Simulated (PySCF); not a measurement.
Frequency calculation of H$_{5}$OF$_{4}$ (charge −1)

System: H$_{5}$OF$_{4}$, charge −1.
Method: PBE0-D3(BJ)/def2-SVPD harmonic vibrations by differences of gradients, gas phase (PySCF 2.14.0).

The geometry comes from this level: PBE0-D3(BJ)/def2-SVPD.

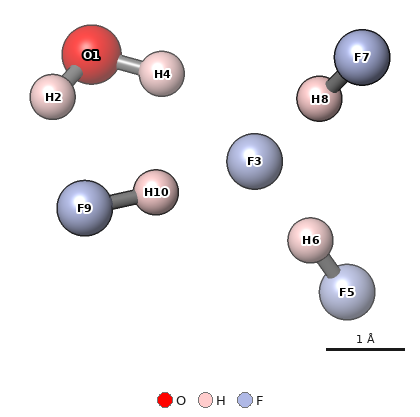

Fig. 1: The structure as given in the input (ball-and-stick view, seen at a tilt; atoms are numbered from 1 in the order of the input). Bond lengths as drawn: F–H 0.97 to 0.98 Å and H–O 0.96 to 0.97 Å.

## Input file
```
{"job": {"kind": "irdft", "xc": "PBE0", "basis": "def2-SVPD", "disp": "d3bj", "grid": 2}, "charge": -1, "multiplicity": 1, "parts": [{"atoms": "0-1", "charge": -1, "multiplicity": 1}, {"atoms": "2-3", "charge": 0, "multiplicity": 1}, {"atoms": "4-5", "charge": 0, "multiplicity": 1}, {"atoms": "6-7", "charge": 0, "multiplicity": 1}, {"atoms": "8-9", "charge": 0, "multiplicity": 1}]}
O      0.010984    -0.262152     0.287090
H     -0.457904     0.563277     0.458345
F     -2.356710    -0.592962    -1.333623
H     -0.598527    -0.698679    -0.326229
F     -2.008525    -0.463692    -3.744803
H     -2.145290    -0.514014    -2.789911
F     -3.954268    -2.286738    -0.607232
H     -3.322909    -1.613620    -0.893432
F     -2.314378     1.492774    -0.140984
H     -2.394167     0.661394    -0.650031
```

The first line tells a small driver script what to run in PySCF; the rest is the geometry in Å.

Machine: 1 CPU thread, shared host.

Run as:
```bash
OMP_NUM_THREADS=1 python <driver script> task.json out
```

## The program's output
```
coarse grid: 8536 points
cycle   1  E = -476.7471764938  dE = -3.601e-01  |g| = 1.065e+00  |ddm| = 2.630e+00
cycle   2  E = -476.5595718115  dE =  1.876e-01  |g| = 1.514e+00  |ddm| = 1.905e+00
cycle   3  E = -476.9409185840  dE = -3.813e-01  |g| = 6.965e-02  |ddm| = 9.706e-01
cycle   4  E = -476.9414617152  dE = -5.431e-04  |g| = 4.375e-02  |ddm| = 6.802e-02
cycle   5  E = -476.9417743878  dE = -3.127e-04  |g| = 5.390e-03  |ddm| = 3.018e-02
cycle   6  E = -476.9417782672  dE = -3.879e-06  |g| = 2.602e-03  |ddm| = 5.194e-03
final grid: 84488 points
cycle   7  E = -476.9942926144  dE = -5.411e-05  |g| = 6.518e-03  |ddm| = 7.547e-02
cycle   8  E = -476.9942827337  dE =  9.881e-06  |g| = 1.018e-02  |ddm| = 1.032e-02
cycle   9  E = -476.9942992644  dE = -1.653e-05  |g| = 4.499e-04  |ddm| = 6.365e-03
cycle  10  E = -476.9942992885  dE = -2.415e-08  |g| = 2.556e-04  |ddm| = 4.710e-04
cycle  11  E = -476.9942992985  dE = -9.956e-09  |g| = 3.584e-05  |ddm| = 1.780e-04
cycle  12  E = -476.9942992987  dE = -2.124e-10  |g| = 7.961e-06  |ddm| = 3.814e-05
```

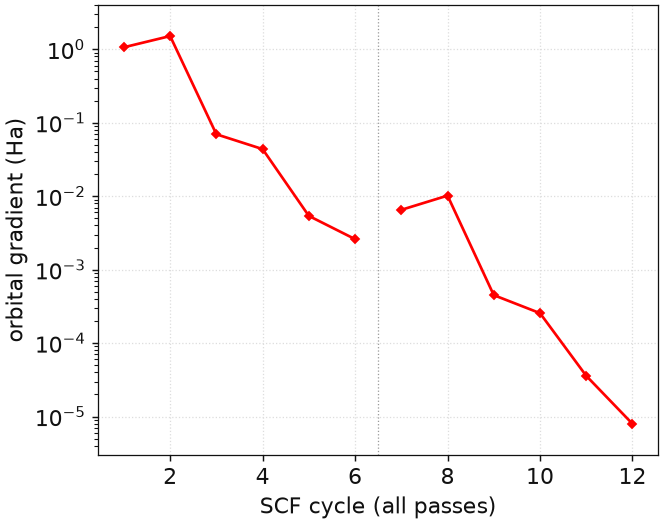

Fig. 2: Convergence of the self-consistent field: orbital gradient against the SCF cycle. The dotted line marks the change from a coarse to the final integration grid. The first 6 cycles use a coarse grid, the final grid takes over at cycle 7, and the field converges after 12 cycles in all.

```
converged SCF energy = -476.9942992987

mode    cm-1     km/mol
  1      31.0      0.22
  2      46.5      0.70
  3      51.4      0.12
  4      54.8      1.64
  5      68.8      3.33
  6     161.0      8.00
  7     261.9     14.46
  8     320.7     31.95
  9     329.8     84.29
 10     358.7     20.40
 11     382.5     42.54
 12     571.8    133.84
 13     883.8      2.06
 14     939.7     35.99
 15     956.3     88.25
 16    1010.3    175.38
 17    1048.5    145.53
 18    1057.2    248.61
 19    1675.0    152.57
 20    2929.0   2368.56
 21    3115.4   2428.51
 22    3325.7    431.09
 23    3793.1    163.21
 24    3883.1    131.33
```

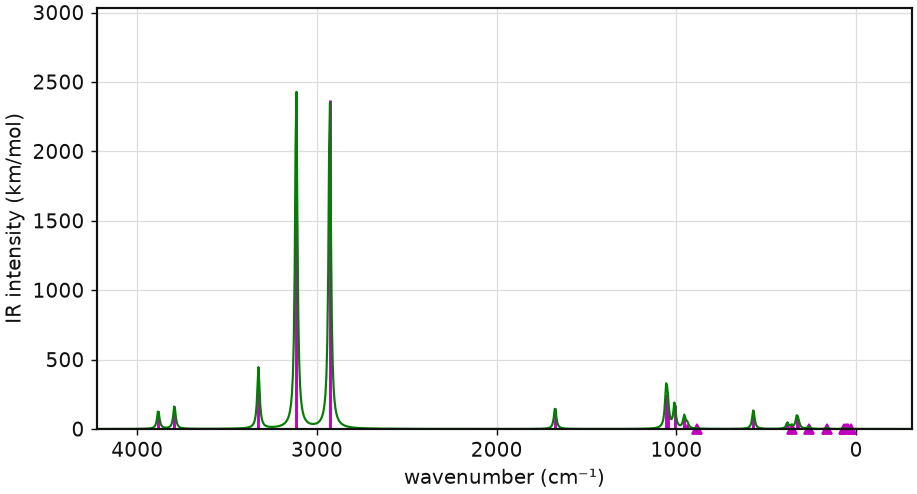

Fig. 3: Harmonic infrared spectrum, unscaled: sticks (degenerate modes added up, dark ones marked on the axis) with a Lorentzian envelope of 16 cm⁻¹ full width, scaled to the tallest stick. 24 modes from 31 to 3883 cm⁻¹, none imaginary. The strongest line is at 3115 cm⁻¹ (2429 km/mol).

## Summary

| quantity | value |
| --- | --- |
| outcome | converged |
| total energy | −476.994299 hartree |
| wall time | 5.4 min |
| peak memory | 0.71 GiB |

Hardware used: one thread of Intel Xeon 6975P-C. The machine was shared with other jobs.
